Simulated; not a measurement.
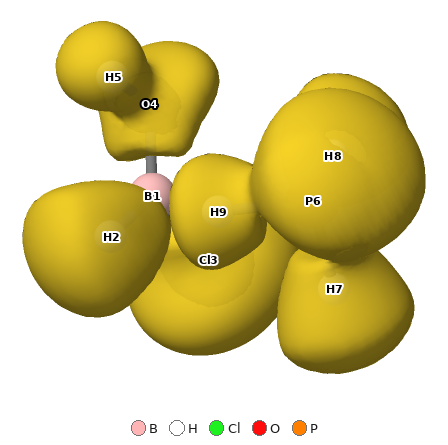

The picture shows: BClH2O···PH3. Isosurface of the ELF at 0.75 (yellow), seen at an oblique angle. Core shells and regions of very low density are left out.

Not at a stationary point (largest force 0.7 eV/Å).

All numbers below come from an electronic-structure code, RKS revPBE-D4/6-31G*.

| atom | x (Å) | y (Å) | z (Å) |
| --- | --- | --- | --- |
| B | 0.1221 | -0.3267 | 0.0009 |
| H | 0.0264 | -0.6879 | 1.1366 |
| Cl | 1.7268 | -0.3416 | -0.7666 |
| O | -0.9555 | -0.0663 | -0.8036 |
| H | -1.7833 | -0.1616 | -0.2895 |
| P | 0.3697 | 2.5424 | 1.2190 |
| H | 1.7717 | 2.2711 | 1.3482 |
| H | 0.4140 | 2.4887 | -0.2100 |
| H | 0.0274 | 1.1657 | 1.3673 |

> Describe the localisation domains.

The surface consists of one region around a hydrogen nucleus, one region on Cl in which the atom's valence shell and bonds are merged, one joined region spread over several atoms (H, O), in which their bonds and any lone pairs are merged and one joined region spread over several atoms (H, P), in which their bonds and any lone pairs are merged.

Values along some short contacts:
B1···H9 (2.03 Å): the ELF climbs to about 1 towards the hydrogen, whose own shell it is. B–O (1.37 Å): the ELF peaks at about 0.90 between the atoms; a short, strongly polar bond.

Time and hardware: the revPBE-D4/6-31G* relaxation behind this (9 atoms in its input) took 32 s (wall time) on one thread of Arm Neoverse V1, with a peak memory of 0.14 GiB. The command was `dft run input.yaml --threads 1 --pin off --max-ram 2048MiB --backend cpu --events-out ev --progress --plain --runs-dir out`. The host was shared, and the program was a development build.
